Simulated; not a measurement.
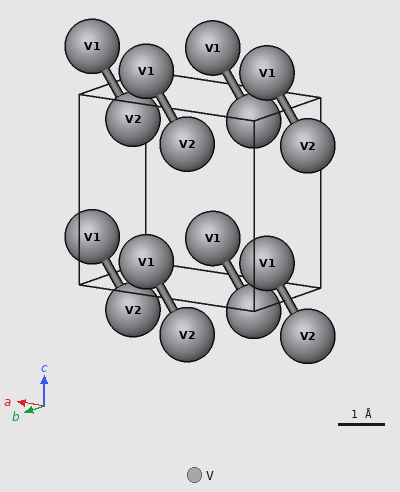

**Figure 1.** The structure as given in the input (ball-and-stick view of the cell 2 times as large as that of the calculation, set on its symmetry axes, seen at an oblique angle; atoms are numbered from 1 in the order of the input). An atom can appear more than once, as a periodic image. Near neighbours in the periodic cell (some may lie outside the picture): V has 1 V at 1.86 Å.

# V: single-point calculation

- system: V (C2/m, 2 atoms in the cell)
- method: DFT, PBE, all-electron datasets made for the crystal, no spin polarisation

The structure was built on a prototype by a generator; it need not be a known phase. Figures and captions count atoms from 1; the log counts them from 0 in places.

**The input**
```yaml
crystal:
  lattice:
    - [2.678366065, 0.0, 0.0]
    - [-1.3391830325, 2.3195330529, 0.0]
    - [0.0, 0.0, 4.3389530253]
  atoms:
    - { symbol: V, position: [0.2333333333, 0.6166666667, 0.175] }
    - { symbol: V, position: [0.7666666667, 0.3833333333, 0.825] }
kpoints:
  mp_grid: { grid: [13, 13, 7] }
scf:
  occupations: { method: fermi_dirac, width: 0.05 }
hamiltonian:
  xc: pbe
  pseudopotentials: { kind: all_electron, datasets: crystal }
output:
  forces: true
  stress: true
  eigenvalues: true
  efg: { contact_densities: true }
basis:
  xc_grid: 4
```

Launched with:
```bash
dft run input.yaml --threads 1 --pin off --max-ram 2048MiB --backend cpu --events-out ev --progress --plain --runs-dir out
```

**Log**
```
hamiltonian.pseudopotentials.datasets: crystal makes datasets for this crystal and solves the spheres of its atoms anew in each pass: cutoff 560.0 eV, the density's 2240.0 eV; recipe 339825f463c7.33, for an error of 0.50 meV an atom under PBE, 1.0 meV for the cell; an energy difference from a run of another recipe may be off by several times the error for the cell, under r2SCAN by more, where some 0.1 meV an atom stays at smaller errors; V in spheres of 0.931 Å, 13 of its electrons in bands
band count auto-derived: 21 (N_el = 26.0; filled up to band 13; 17 by the electrons, moments and atoms)
Engine: dft, aarch64-unknown-linux-gnu
Pseudopotentials: kind: all_electron
Pseudopotential: V, paw, valence charge 13, recommended cutoff 560 eV (normal), crystal/all_electron/pbe/scalar/gaussian/V, Koelling and Harmon's equation, gaussian nucleus
Functional definition: PBE
  parameter kappa = 0.804
  parameter beta = 0.06672455060314922
  exchange = pbe_x(kappa = kappa, mu = beta*pi^2/3)
  correlation = pbe_c(beta = beta)
Crystal: 2 atoms, lattice volume = 26.956 Å³
Basis set: ecut = 560 eV, 785 PW (Γ), exchange–correlation on 96×96×144 points (64 copies of the dense FFT grid, shifted against one another)
Bands: 21, of which v1, the nominal top of the filled ones, is band 13 counted from 1 (12 counted from 0)
Symmetry: 4 space group operations
Space group: C2/m (ITA 12), of the structure as read, at distance tolerance 3.0e-5 Å
k-points: 322 of 1183
Non-local potential: V, projectors of the file, l = 0: 2, l = 1: 2, l = 2: 2
PAW form: soft (Blöchl's): semilocal exchange-correlation on the pseudo side does not see the compensation charge
PAW one-centre angular grid: V, 590 points (default); XC on its mesh's 1817 points in the sphere
Initial density: superposition of atomic densities (neutral atoms: chi_scale 0, normalization atom)
Initial wavefunctions: pseudopotential atomic-orbital guess
Functional: x = pbe(κ = 0.804, μ = 0.2195149727645171), c = pbe(β = 0.06672455060314922)
iter 1 solved again at ethr=1.89e-2 eV; its pass at ethr=1.00e-1 eV (dr2=4.91e0 eV) is discarded
SCF iter   1: F=—  HF=-51663.815633 eV  |F-HF|=—  |Δ(HF+E_count)|=         —  Δρ=1.39e-1  dr2=5.05e0  ethr=1.89e-2  ⟨swp⟩=2.0  Hψ=36654  notcnv=0
preconditioner: auto → none  [metal: Δε(μ)=0.003 eV  Ē_g=6.875 eV  σ=0.050 eV  W_gap=0.02  n_scr=8 (ndim 8)  ℏωp=22.6 eV  f_vac=0.000  D(μ)=1.85/eV (n_scr^D=22)  sad-step TF]
SCF iter   2: F=—  HF=-51662.544721 eV  |F-HF|=—  |Δ(HF+E_count)|=    1.27e0  Δρ=6.12e-2  dr2=1.40e0  ethr=1.89e-2  ⟨swp⟩=2.7  Hψ=13861  notcnv=0  defer=1
SCF iter   3: F=—  HF=-51662.404024 eV  |F-HF|=—  |Δ(HF+E_count)|=   1.41e-1  Δρ=3.64e-2  dr2=1.00e0  ethr=5.39e-3  ⟨swp⟩=3.8  Hψ=17953  notcnv=0  defer=76
iter 4 solved again at ethr=1.84e-4 eV; its pass at ethr=3.86e-3 eV (dr2=4.77e-2 eV) is discarded
SCF iter   4: F=—  HF=-51662.170921 eV  |F-HF|=—  |Δ(HF+E_count)|=   2.33e-1  Δρ=1.76e-2  dr2=4.89e-2  ethr=1.84e-4  ⟨swp⟩=2.1  Hψ=33674  notcnv=0  defer=6
SCF iter   5: F=—  HF=-51662.170381 eV  |F-HF|=—  |Δ(HF+E_count)|=   5.40e-4  Δρ=3.39e-3  dr2=2.44e-3  ethr=1.84e-4  ⟨swp⟩=2.6  Hψ=13863  notcnv=0  defer=5
SCF iter   6: F=—  HF=-51662.171282 eV  |F-HF|=—  |Δ(HF+E_count)|=   9.01e-4  Δρ=6.27e-4  dr2=5.79e-5  ethr=9.37e-6  ⟨swp⟩=3.0  Hψ=13123  notcnv=0  defer=3
SCF iter   7: F=—  HF=-51662.171266 eV  |F-HF|=—  |Δ(HF+E_count)|=   1.62e-5  Δρ=1.15e-4  dr2=3.49e-6  ethr=2.23e-7  ⟨swp⟩=3.0  Hψ=16942  notcnv=0  defer=1
SCF iter   8: F=—  HF=-51662.171265 eV  |F-HF|=—  |Δ(HF+E_count)|=   8.99e-7  Δρ=4.19e-5  dr2=1.70e-7  ethr=1.34e-8  ⟨swp⟩=3.0  Hψ=13509  notcnv=0
SCF iter   9: F=-51662.171265 eV  HF=-51662.171265 eV  |F-HF|=1.31e-10  |Δ(HF+E_count)|=  3.57e-10  Δρ=5.10e-6  dr2=1.64e-9  ethr=6.55e-10  ⟨swp⟩=2.5  Hψ=11377  notcnv=0
SCF 1 converged in 9 iterations: F = -51662.171264 eV  dr2 = 1.64e-9
  Residual-converged pass: ⟨swp⟩=4.0  Hψ=16452  notcnv=0  max |occ|·‖R‖ = 5.2e-6 eV (tolerance 5.3e-6 eV)  dr2=1.79e-9  dr2_onsite=3.42e-9  max |Δocc| = 1.3e-9
  greatest PAW one-centre occupation: 0.977 electrons in one spin orbital (limit 2), on the V atom at site 1 (counted from 0), in its partial waves of l = 0
```

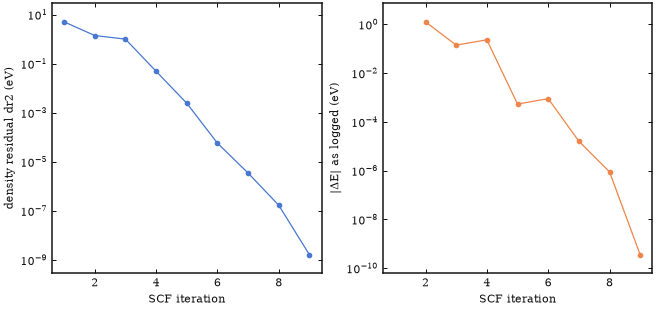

**Figure 2.** Convergence of the self-consistent field: density residual dr2 and size of the energy change against the SCF iteration. The residual falls at every step.

```
SCF converged after 9 iterations
Free energy (F): -51662.171264 eV
Harris-Foulkes:  -51662.171264 eV  (|F-HF|=1.31e-10)
Internal energy: -51662.153967 eV  (E = F + TS)
E sigma→0 (E₀):  -51662.162616 eV
Entropy (-TS):   -0.017297 eV (-8.649 meV/atom)
Past the cutoff: the bands carry plane waves up to 1.75 times it, of which those up to 1.5 times it add -0.000173 eV an atom, each by itself; the spheres take 0.000213 eV an atom off the energy for waves past 1.75 times it
By the cutoff:   a pressure is off by up to 0.007 GPa (1.2 times the spheres' own share and the shells' term, over an atom's volume, and 0.004 GPa: a bound that held against runs at twice the plane waves)
Past the cutoffs: a stress includes 0.0008 GPa for waves and charges beyond them, in addition to the slope of what the spheres take
In the spheres:  the bands' charges fall short by 9.0e-7 e at most (sound up to 1e-3)
Fermi energy:    17.330488 eV
--- Per-component energies (eV) ---
  E_band       = -275.024687
  E_kinetic    = 893.324327
  E_local      = -2633.637405  (includes V_loc(G=0)·N_el)
  E_nonlocal   = 85.725276
  E_hartree    = 1124.889689
  E_xc         = -296.230848
  E_vxc        = -386.040293  (∫ρ·V_xc dr)
  E_paw        = -51700.414242  (= ΣΔE_a)
  E_vpaw       = -4069.772692  (= ΣTr[D̂ρ^β])
  E_ewald      = -2721.407738
  E_smearing   = -0.017297  (= −TS)
  E_closure    = 3585.596973  (closes the sum)
  Σ components = -51662.171264   (vs F -51662.171264, Δ=0.00e0)
  The terms above E_closure are by the made datasets' own strengths, without shells solved beside the bands.
--- Forces (eV/Å), atoms counted from 1 ---
  atom   1  V     -0.18037979    -0.10414232     4.09452857
  atom   2  V      0.18037979     0.10414232    -4.09452857
  max |Σ_I F_I| component: 0.00e0 eV/Å
--- Stress (GPa, compression-positive) ---
       35.364139      -6.871694      -4.502783
       -6.871694      43.298888      -2.599683
       -4.502783      -2.599683      20.029226
  P = ⅓ Tr σ = 32.8974 GPa (328.974 kbar)
--- PAW observables at the nuclei: V_zz in 10²¹ V/m², potentials from the cell's mean, atoms counted from 1 ---
  atom   1  V  V_zz =    +9.047320   η = 0.1620   by run symmetry: allowed
            electrostatic potential = -2698.215815 V   contact ρ = 66059.031158 e/Å³
  atom   2  V  V_zz =    +9.047320   η = 0.1620   by run symmetry: allowed
            electrostatic potential = -2698.215815 V   contact ρ = 66059.031158 e/Å³
--- Band table (eV; the first three rows and the last of 322) ---
  k-point 0: bands = ["-46.9319", "-45.6760", "-21.8509", "-20.0313", "-19.8695", "-19.8445", "-19.6350", "-18.3691", "10.7325", "13.1996", "15.3936", "16.5157", "16.6667", "17.1883", "18.2959", "19.0230", "20.4613", "21.1587", "21.9547"]
  k-point 1: bands = ["-46.9303", "-45.6780", "-21.8390", "-20.0269", "-19.8693", "-19.8526", "-19.6352", "-18.3802", "10.9022", "13.1777", "15.2960", "16.4877", "16.6413", "17.1963", "18.1697", "18.8251", "20.5160", "21.2027", "21.6156"]
  k-point 2: bands = ["-46.9266", "-45.6826", "-21.8119", "-20.0147", "-19.8736", "-19.8687", "-19.6357", "-18.4052", "11.3740", "13.0806", "14.9937", "16.4284", "16.5842", "17.2124", "17.6930", "18.7017", "20.6388", "21.2517", "21.2991"]
  k-point 321: bands = ["-46.5732", "-45.7876", "-22.0757", "-21.0909", "-20.3811", "-19.6382", "-19.5083", "-18.4826", "13.3218", "14.5497", "15.2669", "17.0873", "17.4942", "18.7005", "19.0295", "20.2185", "20.5766", "21.2085", "22.1526"]
```

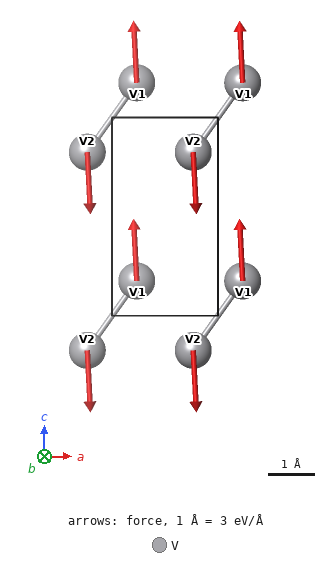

**Figure 3.** Forces on the atoms as red arrows (ball-and-stick view of the cell of the calculation, along the b axis; atoms are numbered from 1 in the order of the input). The largest act on V1, V2 (4.10 eV/Å). The geometry is not a stationary point of this energy.

**Results in brief**

```json
{"quantity": "outcome", "value": "converged"}
{"quantity": "space group (tolerance 0.01 Å)", "value": "C2/m (12)"}
{"quantity": "electrons in bands (core shells apart)", "value": "26"}
{"quantity": "free energy", "value": "−51662.1713 eV"}
{"quantity": "Fermi energy", "value": "17.330 eV"}
{"quantity": "pressure", "value": "32.90 GPa"}
{"quantity": "largest force (length of the vector)", "value": "4.100 eV/Å"}
{"quantity": "hardware", "value": "1 thread of Arm Neoverse V1, 24 GiB of memory available, shared host"}
{"quantity": "wall time", "value": "53 s"}
{"quantity": "peak memory", "value": "0.98 GiB"}
```

**Remarks**

Settings chosen away from the usual ones: basis.xc_grid = 4. The run has no spin polarisation, so a magnetic state may lie lower.
